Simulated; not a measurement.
```xyz
7
charge 0, multiplicity 1
B    -0.3765   -0.8373   -1.1090
C    -0.9961    0.0110   -0.2568
Al    0.5887    0.4966    0.7557
H     0.2934   -1.5393   -1.7716
H    -1.9198    0.4707    0.0494
H     0.4105    1.5257    1.9452
H     1.9997   -0.1274    0.3871
```

Describe the molecule in this file.

Formula CH4AlB. This geometry has Cs symmetry. All atoms lie on one plane. Coordination, clear cases only: 1 C trigonal planar.

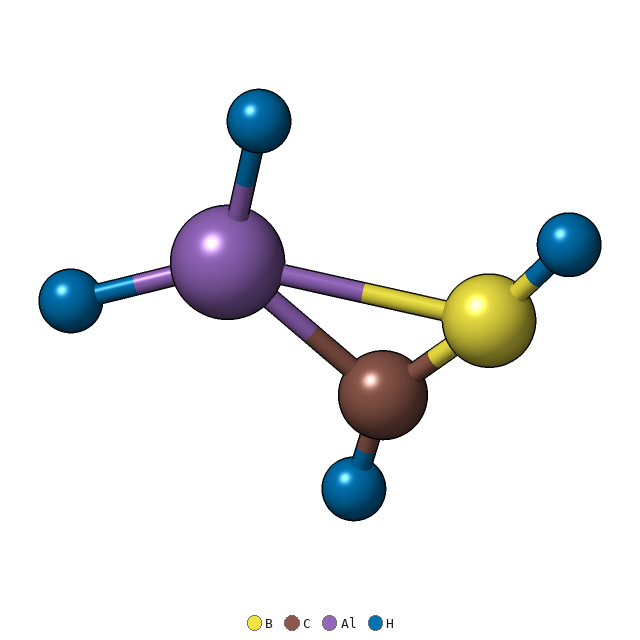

The picture comes from a calculation with the program.

Time and hardware: the CCSD(T)/def2-TZVPP run behind this (7 atoms in its input) needed 11 s on 2 threads of Arm Neoverse V2. The host was shared with other jobs. The program was a development build.
